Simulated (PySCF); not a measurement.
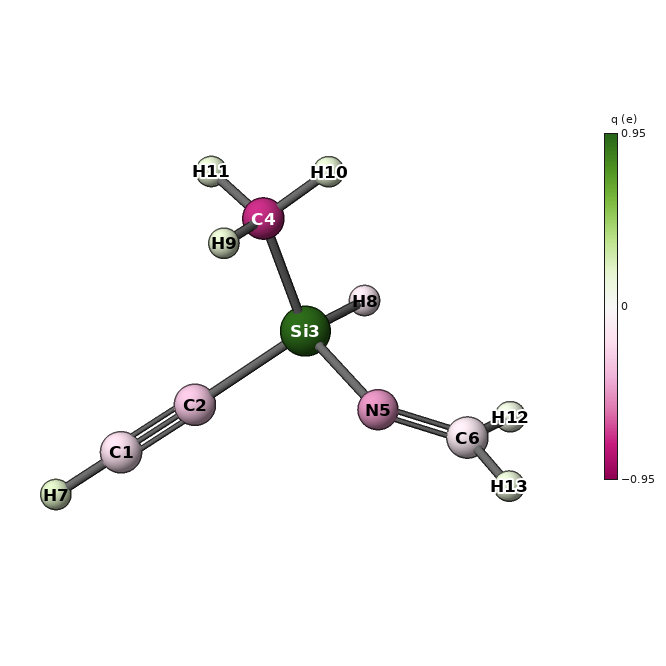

Atoms are coloured by their IAO charges. The geometry was computed by an optimisation with PBE0-D3(BJ)/def2-SVP. No frequency run is at hand to confirm it as a minimum. Properties computed with PBE0/6-31G, gas phase (PySCF 2.14.0).

List the IAO charges.

```tsv
atom	value (e)
C1	−0.18
C2	−0.30
Si3	0.92
C4	−0.72
N5	−0.47
C6	−0.11
H7	0.20
H8	−0.12
H9	0.18
H10	0.17
H11	0.17
H12	0.11
H13	0.15
```

Time and hardware: the PBE0/6-31G NMR shielding run behind this (13 atoms in its input) needed 12 s of wall time on one thread of Arm Neoverse N1, with a peak memory of 0.47 GiB. The host was shared with other jobs, which can slow a run.
